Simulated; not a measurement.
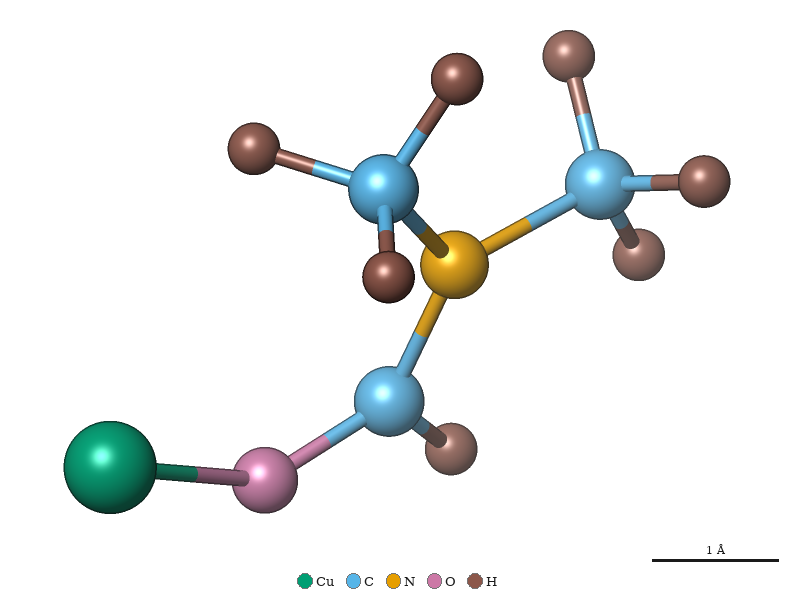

Every bond is drawn as one stick, whatever its order.

Charge +1, singlet. Computed geometry: PBE0-D4/def2-TZVP optimisation. Other spin states may lie lower.

Question: Give the formula.

Answer: C3H7CuNO(+), 13 atoms: 3 carbon, 7 hydrogen, 1 copper, 1 nitrogen and 1 oxygen.

Question: What is the point group of this geometry?

Answer: Cs.

Question: Count the bonded pairs by element.

Answer: 7 C–H, 3 C–N, 1 C–O, 1 Cu–O. Sticks follow a distance rule.

Cost: the PBE0-D4/def2-TZVP relaxation behind this took 55 s of wall time on one NVIDIA H100 GPU, with 2 threads (processor not recorded). Shared GPU; development build.
